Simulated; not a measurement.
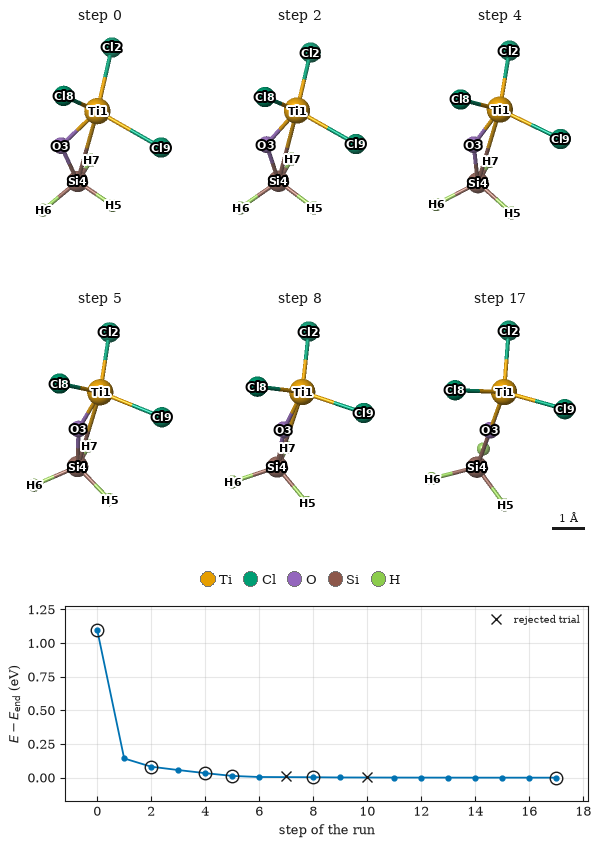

Frames of a relaxation of TiSiH3OCl3, marked on the history of the run. A ball-and-stick model, seen from a free direction.

The run prepares the start of a later molecular dynamics calculation, from a guessed geometry.

Theory: RKS PBE/def2-SVP. Settings: no spin polarisation; force threshold 0.02 eV/Å; at most 40 steps.

What happens along the run?

The energy falls by 1.099 eV in 15 accepted moves (17 points after the start). Largest force component: 3.4 eV/Å at the start, 0.01 eV/Å at the end. The line search rejected the trial steps at points 7, 10 of the run, counted from 0. The atom that moves furthest after the best rigid fit is O3 (0.93 Å). By element the largest moves are O 0.93 Å, Cl 0.87 Å, H 0.74 Å, Ti 0.23 Å, Si 0.12 Å. Near-neighbour distances that change, for instance: Ti1–Si4 3.195 → 3.452 Å, Ti1–Cl2 2.370 → 2.193 Å, Ti1–O3 1.920 → 1.752 Å, Si4–H5 1.460 → 1.500 Å. Among the angles between lasting bonds that change: Ti1–O3–Si4 125.0° → 179.7°. Cost: 41 s on 4 threads of Arm Neoverse V2 (shared host), peak memory 0.23 GiB. From step 0 to 2: Cl9 moves most (0.20 Å), energy −1.018 eV. From step 2 to 4: Cl9 moves most (0.28 Å), energy −0.048 eV. From step 4 to 5: Cl9 moves most (0.20 Å), energy −0.021 eV. From step 5 to 8: Cl9 moves most (0.20 Å), energy −0.010 eV. From step 8 to 17: O3 moves most (0.22 Å), energy −0.003 eV.

```csv
step,"E − E(0), eV","largest force component, eV/Å",note
0,0.0000,3.4420,
1,-0.9563,1.3558,
2,-1.0177,0.3549,
3,-1.0425,0.2996,
4,-1.0655,0.3897,
5,-1.0862,0.3030,
6,-1.0942,0.0840,
7,-1.0904,0.2126,rejected
8,-1.0961,0.0767,
9,-1.0977,0.0695,
10,-1.0972,0.0891,rejected
11,-1.0984,0.0332,
12,-1.0987,0.0448,
13,-1.0989,0.0338,
14,-1.0991,0.0261,
15,-1.0991,0.0245,
16,-1.0992,0.0207,
17,-1.0992,0.0100,
```
